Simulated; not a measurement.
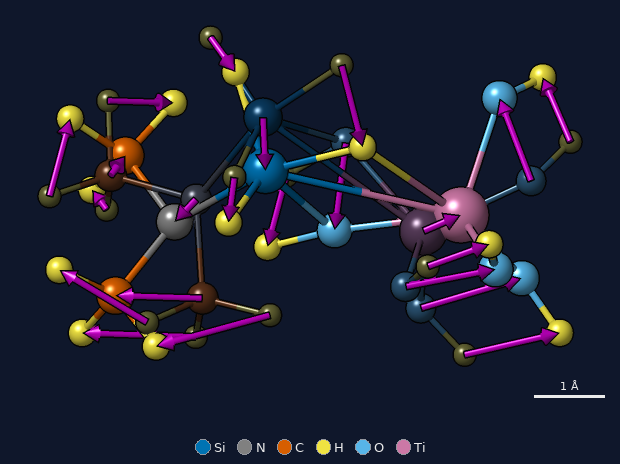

A constrained relaxation of C₂H₁₃NO₄SiTi. The starting structure is drawn faded, the final one solid; purple arrows show the displacements, at their true length. The two geometries are superimposed by the best rigid fit.

Style: ball-and-stick. Shown at a tilt.

The reaction that was planned forms Si1–O6, N2–H5 and breaks Si1–N2, H5–O6 (atoms numbered from 1 in input order).

Level of theory: RKS PBE0-D4/def2-SVP. Settings: held fixed: the distance between atoms 1 (Si) and 6 (O), the distance between atoms 2 (N) and 5 (H), the distance between atoms 1 (Si) and 2 (N), the distance between atoms 5 (H) and 6 (O), counting from 1; force threshold 0.04 eV/Å; at most 150 steps.

Describe the change and its energy.

The atom that moves furthest after the best rigid fit is an H atom (1.73 Å). By element the largest moves are H 1.73 Å, O 1.52 Å, C 1.27 Å, Si 0.78 Å, Ti 0.59 Å, N 0.46 Å. Some distances before and after: H–Ti 2.539 → 4.820 Å, C–Ti 3.331 → 5.115 Å, H–Ti 3.110 → 2.246 Å, O–Ti 1.758 → 1.893 Å. Bond angles that change, for instance: H–O–Ti 106.9° → 168.1°, Ti–Si–H 80.6° → 47.4°, N–Si–Ti 82.1° → 112.2°. Among other motions, torsion angles change about O–Ti by about 75°, O–Ti by about 60°. Over 25 accepted moves (27 points after the start) the energy falls by 0.968 eV. Largest force component left free by the constraints: 1.7 eV/Å at the start, 0.028 eV/Å at the end. The line search rejected the trial steps at points 9, 12 of the run, counted from 0.

Time and hardware: the PBE0-D4/def2-SVP run behind this (22 atoms in its input) took 88 s on one NVIDIA H100 GPU, with 4 threads of AMD EPYC 7R13. Command: `dft run in.yaml --threads 4 --pin off --events-out ev --progress --plain --max-ram 66560MiB --backend cuda --devices 0, --max-vram 37GiB`. The host and GPU were shared, so the time is rough. The program was a development build.
